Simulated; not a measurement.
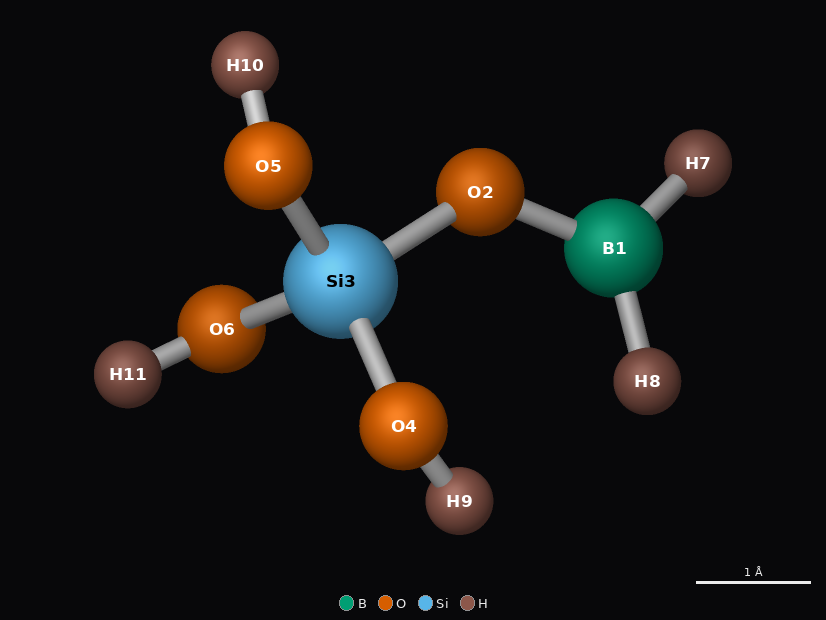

Numbered structure. Computed geometry: PBE-D4/def2-SVP optimisation. No frequency run is at hand to confirm it as a minimum.

### Describe the coordination of atom 5.

O5 has 2 neighbours (Si3 at 1.65, H10 at 0.97 Å); the arrangement is bent.

### How are the neighbours of atom 2 arranged?

O2 has 2 neighbours (B1 at 1.36, Si3 at 1.69 Å); the arrangement is bent.

### How are the neighbours of atom 4 arranged?

O4 has 2 neighbours (Si3 at 1.66, H9 at 0.97 Å); the arrangement is bent.

### How are the neighbours of atom 1 arranged?

B1 has 3 neighbours (O2 at 1.36, H7 at 1.22, H8 at 1.23 Å); the arrangement is trigonal planar.

### What is the dihedral angle B1–O2–Si3–O5?

142° in size, that is anticlinal.

Run time: a run of the calculation behind this (11 atoms in its input) took 21 s on 4 threads of Arm Neoverse V1. The host was shared, so the time is rough. The program was a development build.
